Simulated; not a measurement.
# Interface layers in Al/LiF/Pt, part 3 of 8

Aim: how does a layer inserted at one face change the conductance of Al/LiF/Pt? The lower electrode is Al fcc(111), the upper one Pt fcc(111); the barrier is LiF rock salt(111) (Li and Li faces). In the first transport cell, after relaxation, the nearest pair of electrode and barrier is Al–Li at 2.71 Å, along the normal, at the lower face and Pt–Li at 2.42 Å, along the normal, at the upper one. Added layers are forced onto the same net, whatever their own spacing. All share a net of side 2.857 Å, which strains the lower electrode by +0.0 %, the upper one by +1.8 % and the barrier by -0.7 %, against typed lattice constants near PBE's. The first steps treat the bulk electrodes alone.

PBE DFT, plane waves, PAW files (the session's first sound run).

So far: The starting structure; Layer spacing of the electrode, electrode Al fcc(111), k-mesh 18×18×4; The strained electrode, electrode Pt fcc(111), k-mesh 18×18×5.

### Step 4. Relaxation, 17 atoms, spin none

System of this step: Al/LiF/Pt. The cell holds 17 atoms: 4 Al, 5 Li, 4 F and 4 Pt. Its edges and angles: a = 2.857 Å, b = 2.857 Å, c = 44.465 Å, α = 90.0°, β = 90.0°, γ = 120.0°. Vacuum lies along c.

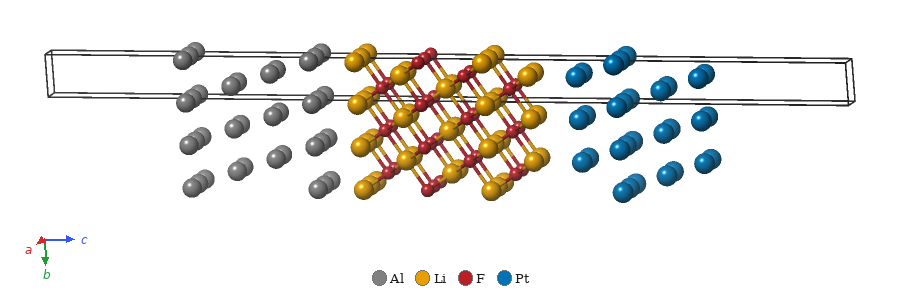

The cell of this step (aluminium grey, lithium orange, fluorine red, platinum blue). Bonds to atoms that aren't drawn are left out. 2×3×1 cells are drawn. Some periodic images of atoms are drawn too.

Tunnelling depends exponentially on distance, so the interfaces are relaxed first. A short slab in vacuum serves: only the barrier and the layers next to it are taken over, and later cells can add or drop layers in the barrier's middle. The dipole correction removes the field that unlike faces would set up across the vacuum.

The input, input.yaml:

```yaml
crystal:
  lattice:
    - [2.857, 0.0, 0.0]
    - [-1.4285, 2.4742345786, 0.0]
    - [0.0, 0.0, 44.4649667748]
  atoms:
    - { symbol: Al, position: [0.0, 0.0, 0.1799169229] }
    - { symbol: Al, position: [0.33333333, 0.66666667, 0.2323701306] }
    - { symbol: Al, position: [0.66666667, 0.33333333, 0.2848233383] }
    - { symbol: Al, position: [0.0, 0.0, 0.337276546] }
    - { symbol: Li, position: [0.0, 0.0, 0.394400169] }
    - { symbol: F, position: [0.33333333, 0.66666667, 0.4209578747] }
    - { symbol: Li, position: [0.66666667, 0.33333333, 0.4475155803] }
    - { symbol: F, position: [0.0, 0.0, 0.474073286] }
    - { symbol: Li, position: [0.33333333, 0.66666667, 0.5006309917] }
    - { symbol: F, position: [0.66666667, 0.33333333, 0.5271886973] }
    - { symbol: Li, position: [0.0, 0.0, 0.553746403] }
    - { symbol: F, position: [0.33333333, 0.66666667, 0.5803041087] }
    - { symbol: Li, position: [0.66666667, 0.33333333, 0.6068618143] }
    - { symbol: Pt, position: [0.66666667, 0.33333333, 0.6673588797] }
    - { symbol: Pt, position: [0.0, 0.0, 0.7182669455] }
    - { symbol: Pt, position: [0.33333333, 0.66666667, 0.7691750113] }
    - { symbol: Pt, position: [0.66666667, 0.33333333, 0.8200830771] }
kpoints:
  mp_grid: { grid: [12, 12, 1] }
scf:
  occupations: { method: fermi_dirac, width: 0.1 }
  max_iter: 150
hamiltonian:
  xc: pbe
efield:
  axis: 3
  dipole_correction: true
relax:
  f_tol: 0.04
  max_steps: 60
output:
  forces: true
```

Started as:

```sh
$ dft run input.yaml --threads 4 --pin off --max-ram 12288MiB --backend cpu --events-out ev --progress --plain --runs-dir out
```

Numbers of over 12 decimals in the logs are rounded to 6 here.

What it wrote:

```text
[...]
Crystal: 17 atoms, lattice volume = 314.318 Å³
Basis set: ecut = 420 eV, 6197 PW (Γ), exchange–correlation on 40×40×600 points (8 copies of the dense FFT grid, shifted against one another)
Bands: 81, of which v1, the nominal top of the filled ones, is band 64 counted from 1 (63 counted from 0)
Symmetry: 6 space group operations
[...]
k-points: 19 of 144 (time reversal used)
[...]
SCF iter   1: F=—  HF=-56510.409515 eV  |F-HF|=—  |Δ(HF+E_count)|=         —  Δρ=1.34e-2  dr2=6.67e1  ethr=1.77e-3  p=-0.069 e·Å  D=-3.98e-2 V/Å  ΔV_dip=1.77 eV  dr2_dipole=7.51e1  V_vac-E_F(+/−)=5.27/3.50 eV  ⟨swp⟩=7.9  Hψ=6865  notcnv=0  defer=49
efield: sawtooth ramp at fractional position 0.9500 (placed from the atoms, in the widest stretch of the axis that holds none; the zero of the levels goes with the place), width 0.1000; the density the first Hamiltonian is built on has a dipole p = -0.069 e·Å; the dipole correction subtracts the counter field D = -3.98e-2 V/Å, which shifts the + side's vacuum level by +1.77 eV against the − side's; the planar-averaged density in the ramp window peaks in size at 2.4e-4 e/Å³
[...]
SCF iter   2: F=—  HF=-56510.155676 eV  |F-HF|=—  |Δ(HF+E_count)|=   2.54e-1  Δρ=4.01e-3  dr2=4.30e-1  ethr=1.77e-3  p=-0.055 e·Å  D=-3.17e-2 V/Å  ΔV_dip=1.41 eV  dr2_dipole=4.85e-1  V_vac-E_F(+/−)=5.60/4.19 eV  ⟨swp⟩=2.8  Hψ=2019  notcnv=0  defer=91
[...]
SCF iter   8: F=-56510.130339 eV  HF=-56510.130347 eV  |F-HF|=7.94e-6  |Δ(HF+E_count)|=   6.13e-7  Δρ=2.36e-5  dr2=9.01e-6  ethr=3.15e-8  p=-0.058 e·Å  D=-3.35e-2 V/Å  ΔV_dip=1.49 eV  dr2_dipole=1.38e-7  V_vac-E_F(+/−)=5.62/4.13 eV  ⟨swp⟩=4.0  Hψ=4555  notcnv=0
SCF 1 converged in 8 iterations: F = -56510.130339 eV  dr2 = 9.01e-6
[...]
relax step   1: F+E_penalty+E_count = -56510.13033871 eV  Δ(F+E_penalty+E_count) = +0.000e0 eV  max|allowed force component| = 7.047e-1 eV/Å  Δτ_max = 0.0000 Å  (8 SCF iters, dr2 threshold 4.00e-5 eV, accepted)
[...]
SCF iter   1: F=—  HF=-56510.334671 eV  |F-HF|=—  |Δ(HF+E_count)|=         —  Δρ=9.57e-3  dr2=2.09e0  ethr=1.65e-3  p=-0.058 e·Å  D=-3.35e-2 V/Å  ΔV_dip=1.49 eV  dr2_dipole=6.11e-2  V_vac-E_F(+/−)=5.64/4.15 eV  ⟨swp⟩=1.0  Hψ=5990  notcnv=0  defer=65
efield: sawtooth ramp at fractional position 0.9500 (handed on by an earlier solve), width 0.1000; the density the first Hamiltonian is built on has a dipole p = -0.058 e·Å; the dipole correction subtracts the counter field D = -3.35e-2 V/Å, which shifts the + side's vacuum level by +1.49 eV against the − side's; the planar-averaged density in the ramp window peaks in size at 1.7e-5 e/Å³
[...]
SCF iter   2: F=—  HF=-56510.252538 eV  |F-HF|=—  |Δ(HF+E_count)|=   8.21e-2  Δρ=4.37e-3  dr2=1.74e-1  ethr=1.65e-3  p=-0.062 e·Å  D=-3.59e-2 V/Å  ΔV_dip=1.60 eV  dr2_dipole=8.00e-2  V_vac-E_F(+/−)=5.72/4.12 eV  ⟨swp⟩=2.8  Hψ=2108  notcnv=0  defer=68
[...]
SCF iter   7: F=-56510.228150 eV  HF=-56510.228158 eV  |F-HF|=7.28e-6  |Δ(HF+E_count)|=   3.19e-6  Δρ=2.69e-5  dr2=8.66e-6  ethr=2.44e-8  p=-0.059 e·Å  D=-3.38e-2 V/Å  ΔV_dip=1.50 eV  dr2_dipole=4.23e-7  V_vac-E_F(+/−)=5.62/4.12 eV  ⟨swp⟩=4.2  Hψ=4773  notcnv=0
WARN: efield: at this solve's end the planar-averaged density reaches 1.28e-5 e/Å³ inside the ramp window [0.9275, 0.0725] (bound 1e-5 e/Å³); by the running means of the window's planes the mean density over a ramp is at most 1.18e-5 e/Å³, which is held to the bound (the quickstart, § The vacuum guard, A window that rings); the window's nearer edge stands 4.74 Å from this solve's nearest atom along the axis. Its work [...]
SCF 2 converged in 7 iterations: F = -56510.228150 eV  dr2 = 8.66e-6
[...]
relax step   2: F+E_penalty+E_count = -56510.22815039 eV  Δ(F+E_penalty+E_count) = -9.781e-2 eV  max|allowed force component| = 5.217e-1 eV/Å  Δτ_max = 0.1947 Å  (7 SCF iters, dr2 threshold 3.10e-5 eV, accepted)
[...]
SCF iter   8: F=-56510.257279 eV  HF=-56510.257282 eV  |F-HF|=2.59e-6  |Δ(HF+E_count)|=   2.45e-7  Δρ=1.63e-5  dr2=3.11e-6  ethr=1.34e-8  p=-0.058 e·Å  D=-3.33e-2 V/Å  ΔV_dip=1.48 eV  dr2_dipole=1.86e-8  V_vac-E_F(+/−)=5.60/4.12 eV  ⟨swp⟩=4.0  Hψ=4721  notcnv=0
[...]
SCF 3 converged in 8 iterations: F = -56510.257279 eV  dr2 = 3.11e-6
relax step   3: F+E_penalty+E_count = -56510.25727908 eV  Δ(F+E_penalty+E_count) = -2.913e-2 eV  max|allowed force component| = 1.722e-1 eV/Å  Δτ_max = 0.1232 Å  (8 SCF iters, dr2 threshold 1.70e-5 eV, accepted)
[...]
relax step   4: F+E_penalty+E_count = -56510.26339146 eV  Δ(F+E_penalty+E_count) = -6.112e-3 eV  max|allowed force component| = 9.429e-2 eV/Å  Δτ_max = 0.0160 Å  (5 SCF iters, dr2 threshold 3.23e-6 eV, accepted)
SCF iter   1: F=—  HF=-56510.267490 eV  |F-HF|=—  |Δ(HF+E_count)|=         —  Δρ=1.15e-3  dr2=1.13e-2  ethr=2.09e-4  p=-0.058 e·Å  D=-3.33e-2 V/Å  ΔV_dip=1.48 eV  dr2_dipole=5.78e-3  V_vac-E_F(+/−)=5.60/4.12 eV  ⟨swp⟩=2.7  Hψ=2832  notcnv=0  defer=94
[...]
SCF iter   9: F=-56510.266170 eV  HF=-56510.266170 eV  |F-HF|=1.08e-8  |Δ(HF+E_count)|=   2.69e-8  Δρ=1.67e-6  dr2=3.25e-8  ethr=7.87e-11  p=-0.058 e·Å  D=-3.34e-2 V/Å  ΔV_dip=1.48 eV  dr2_dipole=2.82e-14  V_vac-E_F(+/−)=5.61/4.12 eV  ⟨swp⟩=4.0  Hψ=3869  notcnv=0
SCF 5 converged in 9 iterations: F = -56510.266170 eV  dr2 = 3.25e-8
relax step   5: F+E_penalty+E_count = -56510.26617046 eV  Δ(F+E_penalty+E_count) = -2.779e-3 eV  max|allowed force component| = 3.819e-2 eV/Å  Δτ_max = 0.0238 Å  (9 SCF iters, accepted)
SCF converged after 9 iterations
Free energy (F): -56510.266170 eV
[...]
Internal energy: -56509.975855 eV  (E = F + TS)
E sigma→0 (E₀):  -56510.121013 eV
Entropy (-TS):   -0.290315 eV (-17.077 meV/atom)
Fermi energy:    6.263839 eV
Dipole field:    D = -0.033371 V/Å  (p = -0.057966 e·Å, saw-weighted, corrected)
Work function:   Φ+ = 5.6053 eV   Φ− = 4.1214 eV
Levels:          The Fermi level and band energies are counted from a zero that moves with the ramp; work functions are not
[...]
--- Forces (eV/Å), atoms counted from 1 ---
  atom   1  Al     0.00000000    -0.00000000    -0.00067533
  atom   2  Al     0.00000000     0.00000000     0.00001301
  atom   3  Al     0.00000000     0.00000000    -0.00120517
  atom   4  Al     0.00000000     0.00000000    -0.00308537
  atom   5  Li     0.00000000    -0.00000000     0.03819282
  atom   6  F      0.00000000    -0.00000000    -0.02165745
  atom   7  Li    -0.00000000    -0.00000000    -0.01265312
  atom   8  F      0.00000000    -0.00000000     0.00351682
  atom   9  Li     0.00000000    -0.00000000    -0.00313389
  atom  10  F      0.00000000    -0.00000000    -0.01174275
  atom  11  Li    -0.00000000    -0.00000000    -0.03171467
  atom  12  F      0.00000000     0.00000000     0.03490814
  atom  13  Li     0.00000000     0.00000000     0.00744951
  atom  14  Pt     0.00000000     0.00000000     0.00885135
  atom  15  Pt     0.00000000     0.00000000    -0.00706034
  atom  16  Pt     0.00000000    -0.00000000     0.00337440
  atom  17  Pt     0.00000000    -0.00000000    -0.00336383
  max |Σ_I F_I| component: 1.42e-5 eV/Å
--- Relaxed structure (5 steps of the walk, 5 accepted, 0 SCFs on fresh bases) ---
  F+E_penalty+E_count = -56510.26617046 eV   max|allowed force component| = 3.819e-2 eV/Å
  atoms:
    - { symbol: Al, position: [-1.3829255045938764e-17, -6.530723672745083e-18, 0.178088] }
    - { symbol: Al, position: [0.333333, 0.666667, 0.231248] }
    - { symbol: Al, position: [0.666667, 0.333333, 0.283695] }
[...]
- { symbol: Li, position: [-3.947550392261047e-18, -6.530723672745111e-18, 0.397524] }
    - { symbol: F, position: [0.333333, 0.666667, 0.423032] }
    - { symbol: Li, position: [0.666667, 0.333333, 0.450518] }
    - { symbol: F, position: [-6.1124007197630146e-18, -6.530723672745075e-18, 0.476112] }
    - { symbol: Li, position: [0.333333, 0.666667, 0.503487] }
    - { symbol: F, position: [0.666667, 0.333333, 0.529097] }
    - { symbol: Li, position: [-4.853968872728237e-18, -6.530723672745146e-18, 0.556416] }
    - { symbol: F, position: [0.333333, 0.666667, 0.581903] }
    - { symbol: Li, position: [0.666667, 0.333333, 0.608719] }
    - { symbol: Pt, position: [0.666667, 0.333333, 0.663113] }
    - { symbol: Pt, position: [-1.737441781559965e-17, -6.5307236727450795e-18, 0.714661] }
    - { symbol: Pt, position: [0.333333, 0.666667, 0.764999] }
    - { symbol: Pt, position: [0.666667, 0.333333, 0.815779] }
```

The job ended after 54 s (4 threads of Arm Neoverse V1, shared host; peak memory 1 GiB).

This run has no spin polarisation although its electron count is odd.

Step by step:

```
step  energy less that of the first step (eV)  largest force component (eV/Å)
   1                                   0.0000                          0.7047
   2                                  -0.0978                          0.5217
   3                                  -0.1269                          0.1722
   4                                  -0.1331                          0.0943
   5                                  -0.1358                          0.0382
```

The run keeps the 6 symmetry operations that it works with, so distortions that break them were not tested.

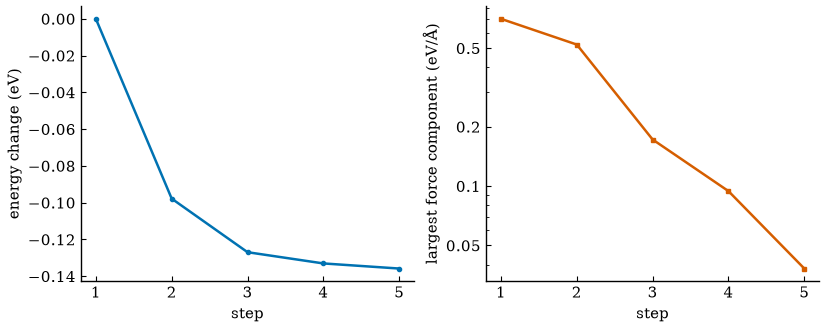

Energy and largest force along the relaxation.

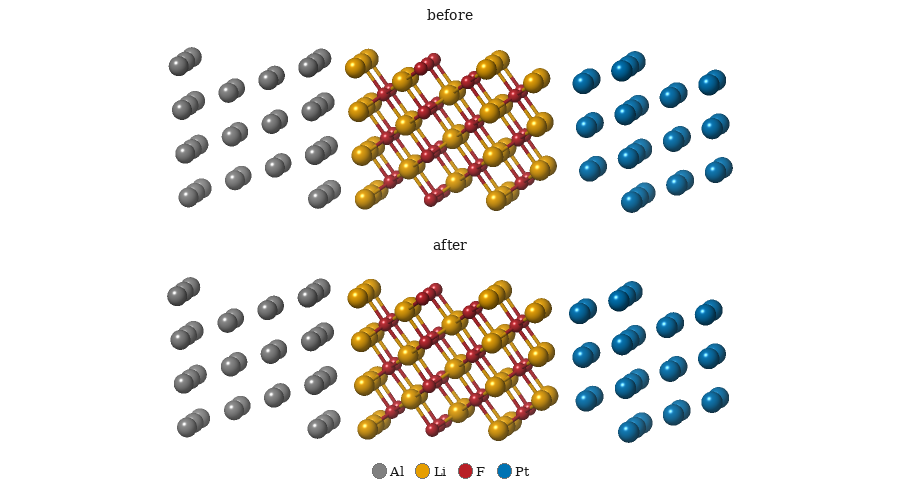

Before and after, at one scale. Bonds to atoms that aren't drawn are left out.

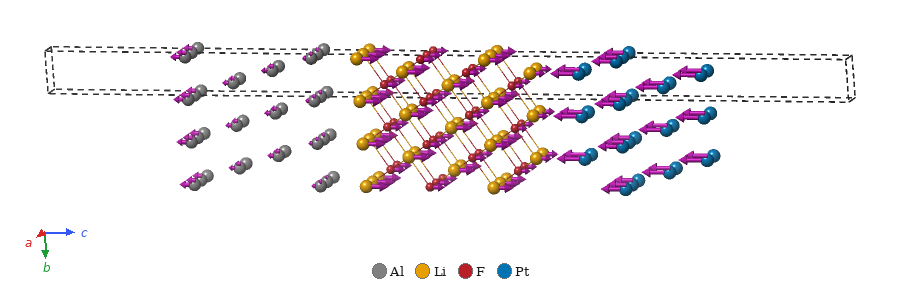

Displacements in the relaxation, exaggerated; the longest in the cell stands for 0.19 Å. Bonds to atoms that aren't drawn are left out. 2×3×1 cells are drawn. Some periodic images of atoms are drawn too.

The atoms that moved most (Å):

```
atom     dx     dy      dz  length
Pt17  0.000  0.000  -0.191   0.191
Pt14  0.000  0.000  -0.189   0.189
Pt16  0.000  0.000  -0.186   0.186
Pt15  0.000  0.000  -0.160   0.160
 Li5  0.000  0.000   0.139   0.139
 Li7  0.000  0.000   0.133   0.133
 Li9  0.000  0.000   0.127   0.127
Li11  0.000  0.000   0.119   0.119
```

The relaxed structure:

```cif
data_structure
_symmetry_space_group_name_H-M 'P 1'
_symmetry_Int_Tables_number 1
_cell_length_a 2.8570
_cell_length_b 2.8570
_cell_length_c 44.4650
_cell_angle_alpha 90.000
_cell_angle_beta 90.000
_cell_angle_gamma 120.000
_cell_volume 314.32
loop_
_atom_site_label
_atom_site_type_symbol
_atom_site_fract_x
_atom_site_fract_y
_atom_site_fract_z
_atom_site_occupancy
Al1 Al 0.00000 0.00000 0.17809 1
Al2 Al 0.33333 0.66667 0.23125 1
Al3 Al 0.66667 0.33333 0.28370 1
Al4 Al 0.00000 0.00000 0.33656 1
Li5 Li 0.00000 0.00000 0.39752 1
F6 F 0.33333 0.66667 0.42303 1
Li7 Li 0.66667 0.33333 0.45052 1
F8 F 0.00000 0.00000 0.47611 1
Li9 Li 0.33333 0.66667 0.50349 1
F10 F 0.66667 0.33333 0.52910 1
Li11 Li 0.00000 0.00000 0.55642 1
F12 F 0.33333 0.66667 0.58190 1
Li13 Li 0.66667 0.33333 0.60872 1
Pt14 Pt 0.66667 0.33333 0.66311 1
Pt15 Pt 0.00000 0.00000 0.71466 1
Pt16 Pt 0.33333 0.66667 0.76500 1
Pt17 Pt 0.66667 0.33333 0.81578 1
```

Numbers from this step:

```yaml
free_energy: -56510.2662 eV
fermi_energy: 6.264 eV
```

The largest force component on a free atom ends at 0.038 eV/Å. At one or more of this run's solves the program warned of density in the dipole ramp over its bound, where dipole, forces and levels can be off.

(Continued in part 4 of 8.)

[Logs are printed without paths, hosts, clocks, repeated set-up lines and the standing remarks that a program may print on its own settings, such as how far it seeks lower states.]

[Hosts, paths, dates, database ids (printed as entryN), source tags and the programs' standing remarks are cut or masked in the printed files.]
